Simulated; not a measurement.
**CH₂AgO₂ (charge +1): density, localisation and related maps**

Input file:

```
crystal:
  periodic: [false, false, false]
  atoms:
    - {symbol: Ag, position_ang: [-0.433093, -0.439253, -2.800416]}
    - {symbol: O, position_ang: [0.366394, 0.357596, 1.416238]}
    - {symbol: C, position_ang: [-0.180000, -0.159357, 0.365366]}
    - {symbol: O, position_ang: [0.149590, 0.124034, -0.778440]}
    - {symbol: H, position_ang: [1.063652, 0.992394, 1.175748]}
    - {symbol: H, position_ang: [-0.966645, -0.875414, 0.621603]}
basis:
  gaussian: {orbitals: "def2-TZVPPD.json"}
total_charge: 1
hamiltonian: {xc: pbe0, dispersion: d4}
output: {orbitals: {seedname: orbitals}}
```

Launched as:

```sh
dft run in.yaml --threads 4 --pin off --events-out ev --progress --plain --max-ram 9574MiB
```

Geometry: PBE0-D4/def2-TZVP; core potentials replace the inner electrons of Ag.

Method: RKS PBE0-D4/def2-TZVPPD.

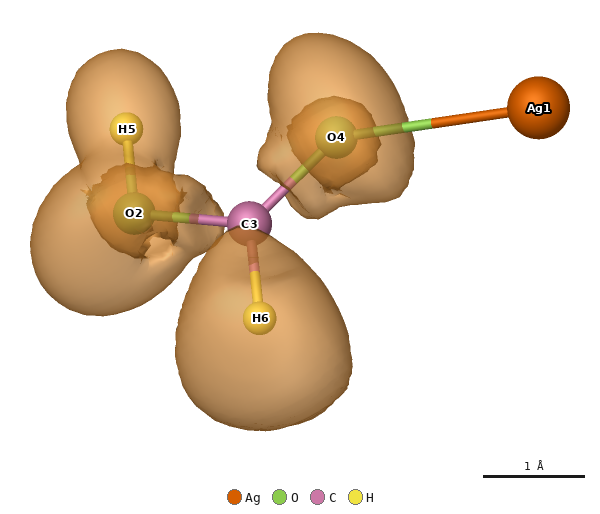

Figure 1. Isosurface of the ELF at 0.75 (orange), seen at a tilt. Core shells and regions of very low density are left out.

> Where are the electrons localised?

At this value the surface marks out one region around a hydrogen nucleus, one region on O in which the atom's valence shell and bonds are merged and one joined region spread over several atoms (H, O), in which their bonds and any lone pairs are merged.


C–O (1.22 Å): the ELF peaks at about 0.85 between the atoms: a short, multiple covalent bond. Ag–O (2.18 Å): the ELF peaks at about 0.90 in the valence shell of O, 0.6 Å from its nucleus, and drops to about 0.10 between the two atoms.

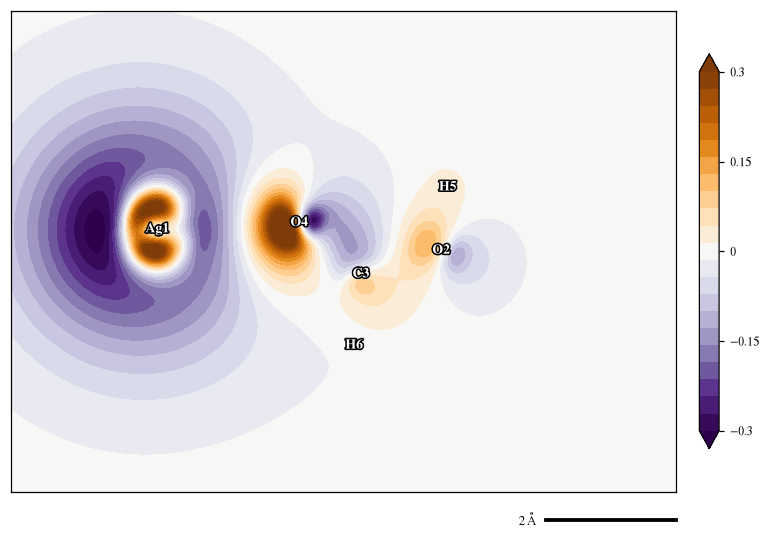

Figure 2. The LUMO on the molecular plane (values in Å⁻³ᐟ²; the overall sign is arbitrary).

> What is the character of this orbital?

Its weight (Hirshfeld) is mainly on Ag1 (about 95 %). Its energy is −8.01 eV.

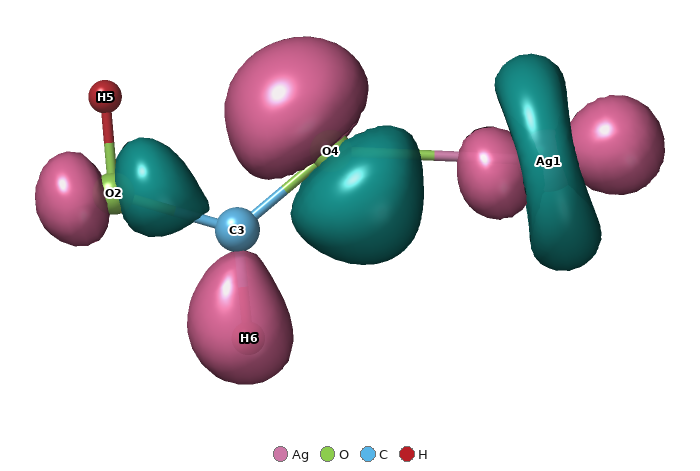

Figure 3. One frontier orbital at ±0.15 Å⁻³ᐟ² (teal and pink are the two phases), seen across its widest extent.

> Which orbital is it: HOMO or LUMO?

The HOMO, at −13.94 eV. Its weight (Hirshfeld) is mainly on O4 (about 45 %), Ag1 (about 35 %), C3 (about 10 %) and O2 (about 5 %); it is symmetric in the molecular plane (an in-plane orbital: σ, lone-pair or in-plane π type).

Timing: the PBE0-D4/def2-TZVPPD run behind this (6 atoms in its input) took 0.85 s (wall time) on 4 threads of AMD EPYC 9R45. The host was shared with other jobs. The program was a development build.
